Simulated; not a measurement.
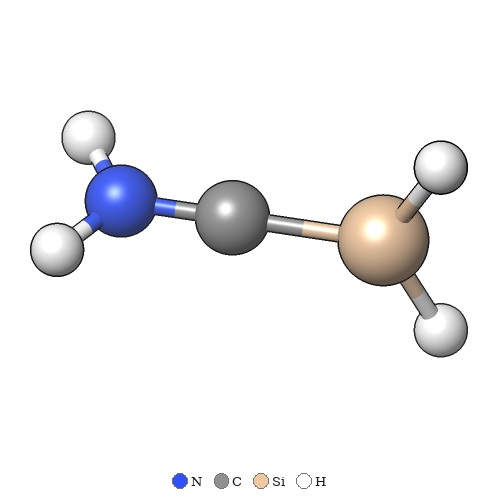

The species has charge +1 and is a spin singlet. The geometry was computed by an optimisation with PBE0-D4/def2-TZVP. No frequency run is at hand to confirm it as a minimum. Level of theory: RKS B3LYP-D4/def2-TZVPP.

What is the dispersion correction?

−14.2 kJ/mol.

Run time: the B3LYP-D4/def2-TZVPP run behind this (7 atoms in its input) took 10 s of wall time on 2 threads of Intel Xeon at 2.5 GHz. The host was shared, and the program was a development build.
